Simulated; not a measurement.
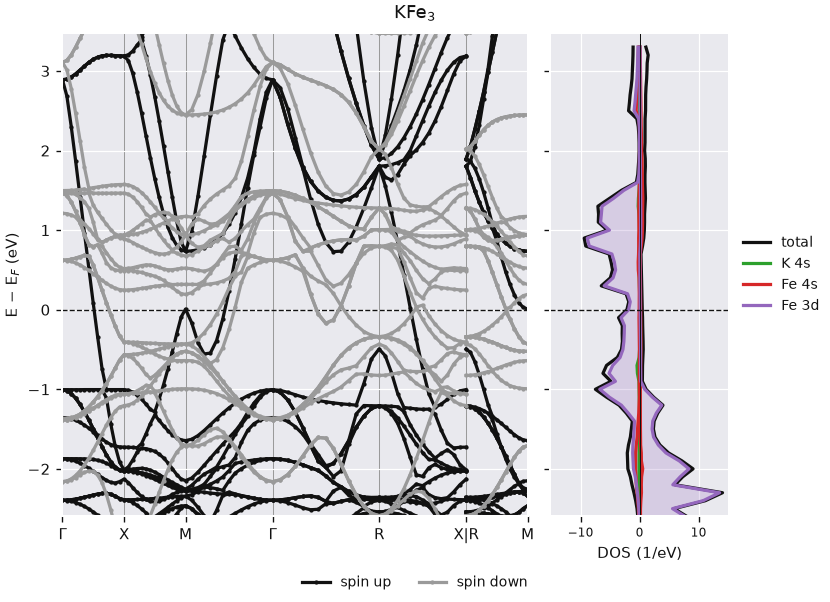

Band structure and density of states. Energies are counted from the Fermi level. The partial curves are projected on Löwdin-orthogonalised atomic shells. Spin-down states are drawn negative.

Which Bravais lattice do the labels of the path belong to?

Answer. A simple cubic lattice: the path Γ–X–M–Γ–R–X|R–M runs through the special points of its Brillouin zone.

Input of the run:

```
crystal:
  lattice:
    - [4.0595265806, 0.0, 0.0]
    - [0.0, 4.0595265806, 0.0]
    - [0.0, 0.0, 4.0595265806]
  atoms:
    - { symbol: K, position: [0.0, 0.0, 0.0] }
    - { symbol: Fe, position: [0.0, 0.5, 0.5], spin: 3.1 }
    - { symbol: Fe, position: [0.5, 0.0, 0.5], spin: 3.1 }
    - { symbol: Fe, position: [0.5, 0.5, 0.0], spin: 3.1 }
basis:
  ecutwfc: 420
kpoints:
  mp_grid: { grid: [12, 12, 12] }
  band_path:
    path:
      - [[0.0, 0.0, 0.0], [0.0, 0.5, 0.0], [0.5, 0.5, 0.0], [0.0, 0.0, 0.0], [0.5, 0.5, 0.5], [0.0, 0.5, 0.0]]
      - [[0.5, 0.5, 0.5], [0.5, 0.5, 0.0]]
    npoints: 14
hamiltonian:
  xc: pbe
scf:
  occupations: { method: gaussian, width: 0.1 }
  n_extra_bands: 10
output:
  forces: true
  stress: true
  eigenvalues: true
  populations: true
  dos: { projected: true, de: 0.02, nscf_kmesh: { grid: [15, 15, 15] } }
  bader: true
  write_density: true
  write_potential: true
  elf: true
  volumetric_format: npy
magnetization:
  spin_polarized: true
checkpoint:
  read: start.run
  write: ck
  compress: false
  write_wavefunctions: false
  write_every: 100000
```

Run as:
```bash
dft run input.yaml --threads 1 --pin off --max-ram 2048MiB --backend cpu --events-out ev --progress --plain --runs-dir out
```

Metal, semiconductor or insulator?

Answer. A metal: bands cross the Fermi level along this path.

Which levels at X lie nearest to the Fermi level?

Answer. At X the nearest levels lie 0.41 eV below and 0.25 eV above the Fermi level.

What carries the states at the Fermi level?

Answer. By projected weight, the states within 0.3 eV of the Fermi level are Fe 3d (85 %).

Is the cell magnetic? Give the net moment.

Answer. The two spin channels differ: the cell has a net moment of 8.3 μB, with spin up in the majority.

The structure is an invented one, so it need not be a known or stable phase.

Time and hardware: the calculation behind this (4 atoms in its input, 3 SCF iterations) needed 56 s on one thread of Arm Neoverse V2, with a peak memory of 0.56 GiB. The host was shared with other jobs. The program was a development build.
